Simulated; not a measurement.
A series of calculations on CH₄N₂

Part 1: Relaxation

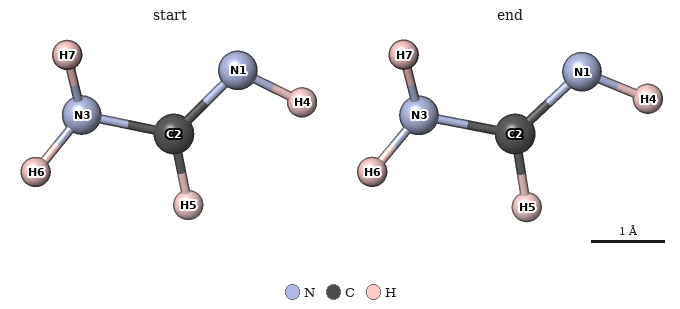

The structure of CH₄N₂ before (left) and after (right) a relaxation, at one scale.

The picture is a ball-and-stick view, seen at a tilt.

The run was meant to prepare an end point of a later path (hydrogen shift) calculation, from a guessed geometry; whether the relaxed structure still is that end point isn't judged here.

These are results of RKS PBE-D4/def2-SVP, not measurements. Settings: no spin polarisation; force threshold 0.02 eV/Å; at most 50 steps.

### Summarise the run.

The largest move after the best rigid fit is that of H4, 0.10 Å. By element the largest moves are H 0.10 Å, N 0.07 Å, C 0.04 Å. Near-neighbour distances that change, for instance: C2–N3 1.317 → 1.373 Å, N3–H6 1.039 → 1.018 Å, C2–H5 1.101 → 1.118 Å, N3–H7 1.031 → 1.022 Å. Bond angles that change, for instance: C2–N1–H4 103.4° → 109.6°, H6–N3–H7 111.3° → 116.8°, N1–C2–N3 119.5° → 122.4°. The energy falls by 3.97 kcal/mol in 6 accepted moves (7 points after the start). Largest force component: 3.3 eV/Å at the start, 0.0065 eV/Å at the end. The line search rejected the trial step at point 4 of the run, counted from 0.

Part 2: Relaxation

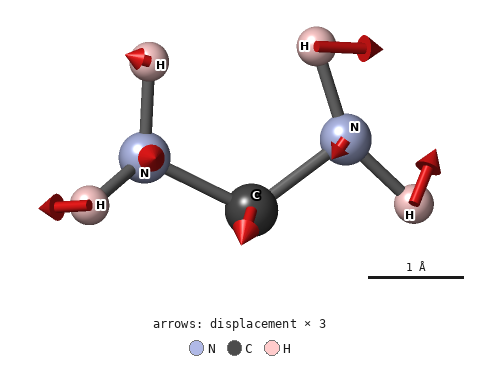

A relaxation of CH$_{4}$N$_{2}$. The starting structure is drawn; red arrows show the displacements, 3 times their true length. The two geometries are superimposed by the best rigid fit.

Style: ball-and-stick. Shown at a tilt.

The run was meant to prepare an end point of a later path (hydrogen shift) calculation, from a guessed geometry; whether the relaxed structure still is that end point isn't judged here.

All numbers below come from RKS PBE-D4/def2-SVP. (no spin polarisation; force threshold 0.02 eV/Å; at most 50 steps)

What did the optimiser do to the structure, and how much energy did it gain?

An H atom moves most after the best rigid fit: 0.28 Å. By element the largest moves are H 0.28 Å, N 0.21 Å, C 0.18 Å. Near-neighbour distances that change, for instance: C–N 1.284 → 1.340 Å, C–N 1.317 → 1.340 Å, H–N 1.039 → 1.018 Å, H–N 1.031 → 1.041 Å. Among the angles between lasting bonds that change: H–N–H 150.5° → 115.3°, C–N–H 106.1° → 125.1°, C–N–H 103.4° → 119.5°. The energy falls by 1.049 eV in 6 geometry steps. The largest force component goes from 4.8 to 0.0062 eV/Å. The run took 8.2 s on 1 thread of Arm Neoverse V2 (shared host), peak memory 0.1 GiB.

Part 3: Path

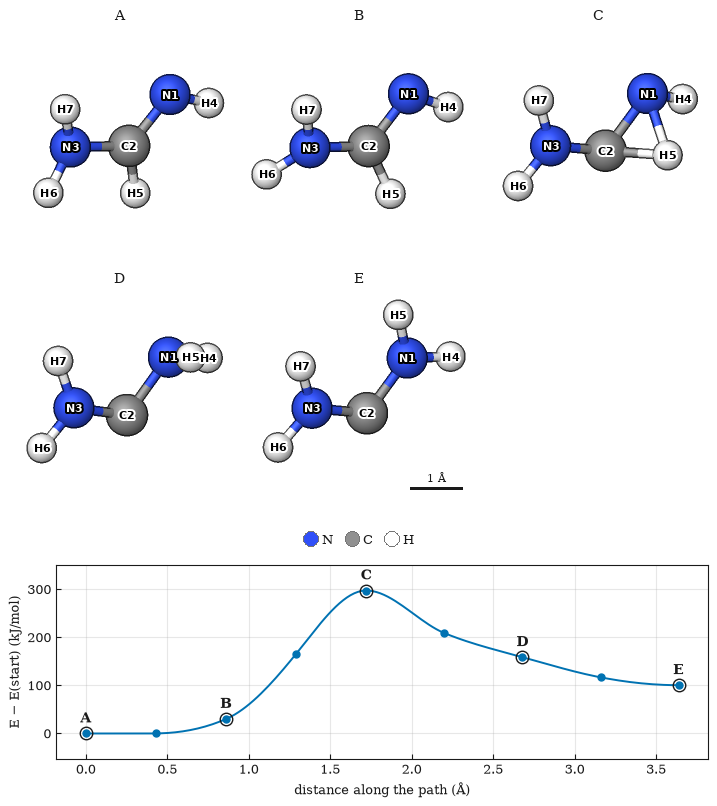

NEB run on CH4N2. Images are numbered from 0 (start) to 8 (end). Frames A to E are images 0, 2, 4, 6, 8. The picture is a ball-and-stick view, seen at a tilt.

All numbers below come from an electronic-structure code, RKS PBE-D4/def2-SVP. Set-up: 7 movable images; climbing image; force threshold 0.05 eV/Å; iteration limit 60; starting path through a guess of the saddle point.

Question: What happens along the path, and what is the barrier?

Answer: The energy climbs by 297.5 kJ/mol to image 4 and then falls by 197.0 kJ/mol, so the end point sits at +100.5 kJ/mol. A hydrogen atom shifts from one atom to another. Breaking: C2–H5 (1.12 → 1.28 at the top → 2.12 Å). Forming: N1–H5 (2.14 → 1.31 at the top → 1.04 Å). The band converged in 24 iterations, with a climbing image at the top. At the top, the vibrational analysis gives one imaginary mode (1489i cm⁻¹), as a transition state must have.
